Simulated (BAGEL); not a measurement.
# Si2H5Cl (SMILES [SiH3][SiH2]Cl) at B3LYP/cc-pVDZ (density fitting with qzvpp-jkfit)

What is the energy change on altering one bond length of Si2H5Cl at B3LYP/cc-pVDZ (density fitting with qzvpp-jkfit)? 

The calculation is run with BAGEL 1.2.2.

## Step 1: The structure to begin with

Si2H5Cl has 8 atoms, charge 0, and is taken as a singlet. As SMILES, `[SiH3][SiH2]Cl`. Geometry: relaxed at PBE0-D4/def2-TZVP.

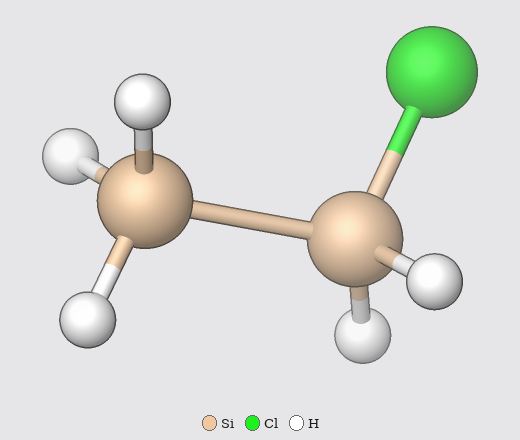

Viewed from a chosen angle; silicon light orange, chlorine green, hydrogen white.

## Step 2: A single-point energy at B3LYP/cc-pVDZ (density fitting with qzvpp-jkfit)

The input, job.json:

```json
{ "bagel": [

{
  "title": "molecule",
  "basis": "cc-pvdz.json",
  "df_basis": "qzvpp-jkfit",
  "angstrom": true,
  "geometry": [
    { "atom": "Si", "xyz": [   -0.706500,    0.881800,   -0.390300 ] },
    { "atom": "Si", "xyz": [    0.573400,   -0.938800,    0.325900 ] },
    { "atom": "Cl", "xyz": [    2.431600,   -0.252900,    0.908000 ] },
    { "atom": "H", "xyz": [   -2.053000,    0.410100,   -0.813000 ] },
    { "atom": "H", "xyz": [   -0.034300,    1.540700,   -1.540000 ] },
    { "atom": "H", "xyz": [   -0.854500,    1.855700,    0.722100 ] },
    { "atom": "H", "xyz": [   -0.041800,   -1.622800,    1.491400 ] },
    { "atom": "H", "xyz": [    0.777200,   -1.930900,   -0.759900 ] }
  ]
},
{
  "title": "ks",
  "xc_func": "b3lyp"
},
{
  "title": "print",
  "file": "orbitals.molden",
  "orbitals": true
}

]}
```

The basis set cc-pVDZ is read from a file made from the Basis Set Exchange's data (not shown).

On the command line:

```sh
$ BAGEL_NUM_THREADS=1 BAGEL job.json > job.out
```

The log of the run:

```text
* using 1 threads per process

  ===============================================================
  ===============================================================

  *** Geometry ***

  { "atom" : "Si", "xyz" : [     -1.335092,      1.666360,     -0.737560 ] },
  { "atom" : "Si", "xyz" : [      1.083569,     -1.774075,      0.615862 ] },
  { "atom" : "Cl", "xyz" : [      4.595058,     -0.477912,      1.715871 ] },
  { "atom" : "H", "xyz" : [     -3.879608,      0.774977,     -1.536347 ] },
  { "atom" : "H", "xyz" : [     -0.064818,      2.911501,     -2.910178 ] },
  { "atom" : "H", "xyz" : [     -1.614771,      3.506765,      1.364571 ] },
  { "atom" : "H", "xyz" : [     -0.078991,     -3.066648,      2.818338 ] },
  { "atom" : "H", "xyz" : [      1.468695,     -3.648872,     -1.436003 ] },

  Number of auxiliary basis functions:      474

  Since a DF basis is specified, we compute 2- and 3-index integrals:
    o Being stored without compression. Storage requirement is 0.024 GB

  Number of basis functions:       79
  Number of electrons      :       50

    * METHOD: MOLECULE                             0.35

  *** Kohn-Sham DFT ***

    * Removing 13235 points whose weight is below 1.00e-10
    * Grid points: 106013

  === Nuclear Repulsion ===
   191.5082617889

       - DIIS with orbital gradients will be used.

  === KS iteration (b3lyp / cc-pvdz.json) ===
      0      -1019.72715484          0.07718609           0.53
      1      -1000.93548994          0.10779222           0.51
      2       -924.83432839          0.13053821           0.51
      3      -1026.42348510          0.11239784           0.51
      4      -1039.60641655          0.05625169           0.51
      5      -1041.90234492          0.02062291           0.50
      6      -1042.24362964          0.00708578           0.50
      7      -1042.27382232          0.00310348           0.51
      8      -1042.27885188          0.00040321           0.51
      9      -1042.27893179          0.00009308           0.51
     10      -1042.27893805          0.00002017           0.51
     11      -1042.27893841          0.00000880           0.51
     12      -1042.27893847          0.00000172           0.51
     13      -1042.27893847          0.00000042           0.51
     14      -1042.27893847          0.00000009           0.51
     15      -1042.27893847          0.00000004           0.51
     16      -1042.27893847          0.00000000           0.51
    * SCF iteration converged.

    * Permanent dipole moment:
           (    0.532527,     0.092786,     0.180669) a.u.

    * METHOD: KS                                   9.54

    * METHOD: PRINT                                0.03

  ===============================================================
```

It took 10 s on 1 thread of Arm Neoverse N1, shared host; peak memory 0.42 GiB.

## Step 3: The distorted shape, same level

The input, dft.json:

```json
{ "bagel": [

{
  "title": "molecule",
  "basis": "cc-pvdz.json",
  "df_basis": "qzvpp-jkfit",
  "angstrom": "true",
  "geometry": [
    { "atom": "Si", "xyz": [   -0.614201,    0.984421,   -0.565162 ] },
    { "atom": "Si", "xyz": [    0.665699,   -0.836179,    0.151038 ] },
    { "atom": "Cl", "xyz": [    2.523899,   -0.150279,    0.733138 ] },
    { "atom": "H", "xyz": [   -1.960701,    0.512721,   -0.987862 ] },
    { "atom": "H", "xyz": [    0.057999,    1.643321,   -1.714862 ] },
    { "atom": "H", "xyz": [   -0.762201,    1.958321,    0.547238 ] },
    { "atom": "H", "xyz": [   -0.041800,   -1.622800,    1.491400 ] },
    { "atom": "H", "xyz": [    0.869499,   -1.828279,   -0.934762 ] }
  ]
},
{
  "title": "ks",
  "xc_func": "b3lyp"
},
{
  "title": "print",
  "file": "orbitals.molden",
  "orbitals": "true"
}

]}
```

The basis set cc-pVDZ is read from a file made from the Basis Set Exchange's data (not shown).

On the command line:

```sh
$ BAGEL_NUM_THREADS=1 BAGEL dft.json > dft.out
```

The log of the run:

```text
* using 1 threads per process

  ===============================================================
  ===============================================================

  *** Geometry ***

  { "atom" : "Si", "xyz" : [     -1.160672,      1.860286,     -1.068001 ] },
  { "atom" : "Si", "xyz" : [      1.257989,     -1.580149,      0.285420 ] },
  { "atom" : "Cl", "xyz" : [      4.769478,     -0.283986,      1.385430 ] },
  { "atom" : "H", "xyz" : [     -3.705188,      0.968902,     -1.866789 ] },
  { "atom" : "H", "xyz" : [      0.109602,      3.105427,     -3.240620 ] },
  { "atom" : "H", "xyz" : [     -1.440351,      3.700690,      1.034130 ] },
  { "atom" : "H", "xyz" : [     -0.078991,     -3.066648,      2.818338 ] },
  { "atom" : "H", "xyz" : [      1.643115,     -3.454947,     -1.766444 ] },

  Number of auxiliary basis functions:      474

  Since a DF basis is specified, we compute 2- and 3-index integrals:
    o Being stored without compression. Storage requirement is 0.024 GB

  Number of basis functions:       79
  Number of electrons      :       50

    * METHOD: MOLECULE                             0.35

  *** Kohn-Sham DFT ***

    * Removing 13071 points whose weight is below 1.00e-10
    * Grid points: 106177

  === Nuclear Repulsion ===
   190.5423871114

       - DIIS with orbital gradients will be used.

  === KS iteration (b3lyp / cc-pvdz.json) ===
      0      -1019.56947798          0.07917115           0.55
      1      -1001.18677267          0.10710960           0.56
      2       -923.73857983          0.12870805           0.53
      3      -1025.41363434          0.11965415           0.53
      4      -1040.85052453          0.03822570           0.50
      5      -1041.28958734          0.04071468           0.50
      6      -1042.13437053          0.01195343           0.50
      7      -1042.24922526          0.00447113           0.51
      8      -1042.26808833          0.00048878           0.50
      9      -1042.26829557          0.00011006           0.50
     10      -1042.26830105          0.00005265           0.50
     11      -1042.26830299          0.00000690           0.55
     12      -1042.26830303          0.00000205           0.57
     13      -1042.26830304          0.00000027           0.55
     14      -1042.26830304          0.00000013           0.55
     15      -1042.26830304          0.00000004           0.52
     16      -1042.26830304          0.00000001           0.51
    * SCF iteration converged.

    * Permanent dipole moment:
           (    0.481400,     0.011874,     0.279013) a.u.

    * METHOD: KS                                   9.83

    * METHOD: PRINT                                0.04

  ===============================================================
```

Run time: 11 s. Hardware: 1 thread of Arm Neoverse N1, shared host; peak memory 0.42 GiB.

## Step 4: What came out

At B3LYP/cc-pVDZ (density fitting with qzvpp-jkfit):

| quantity | value |
| --- | --- |
| first shape: total energy | -1042.27894 Eh |
| first shape: dipole moment | 1.45 D |
| first shape: HOMO energy | -7.91 eV |
| first shape: LUMO energy | -0.47 eV |
| first shape: HOMO–LUMO gap | 7.44 eV |
| distorted shape: total energy | -1042.26830 Eh |
| distorted shape: dipole moment | 1.41 D |
| distorted shape: HOMO energy | -7.92 eV |
| distorted shape: LUMO energy | -0.49 eV |
| distorted shape: HOMO–LUMO gap | 7.42 eV |
| energy change with the Si2–H7 bond stretched from 1.485 to 1.708 Å | 0.289 eV |

In words: With the Si2–H7 bond stretched from 1.485 to 1.708 Å the energy rises by 0.29 eV (27.9 kJ/mol). The first shape isn't relaxed at this level, so the change isn't measured from a minimum.
